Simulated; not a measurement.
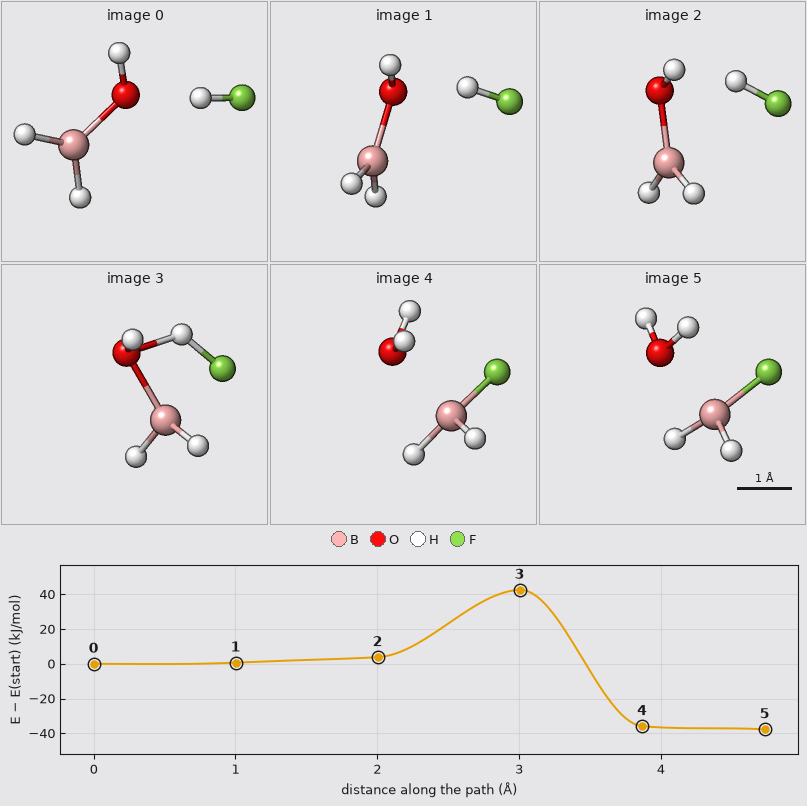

A search for the minimum-energy path of BH$_{4}$OF by the nudged elastic band. Images are numbered from 0 (start) to 5 (end). The picture is a ball-and-stick view, seen at a tilt.

Computed with RKS PBE0-D4/def2-SVP. Set-up: 4 movable images; climbing image.

Describe the mechanism and the energy profile.

Breaking: F–H (0.94 → 2.57 Å). Forming: B–F (3.66 → 1.38 Å), H–O (1.72 → 0.97 Å). Forward barrier 42.5 kJ/mol, backward barrier 80.3 kJ/mol, with image 3 at the top; the reaction energy is −37.7 kJ/mol. The band converged in 16 iterations. The largest component of the band force went from 5.5 to 0.039 eV/Å. The climbing image converged on the top of the path. Its curvatures weren't checked. The largest force component is 0.32 eV/Å at the start and 0.26 eV/Å at the end; unless such forces sit on atoms held in place, that end is no minimum, and the barrier measured from it can be far off.

Timing: the run behind this (7 atoms in its input) took 62 s on 2 threads of Arm Neoverse V2. Command: `dft run in.yaml --threads 2 --pin off --events-out ev --progress --plain --max-ram 4352MiB`. The host was shared, so the time is rough. The program was a development build.
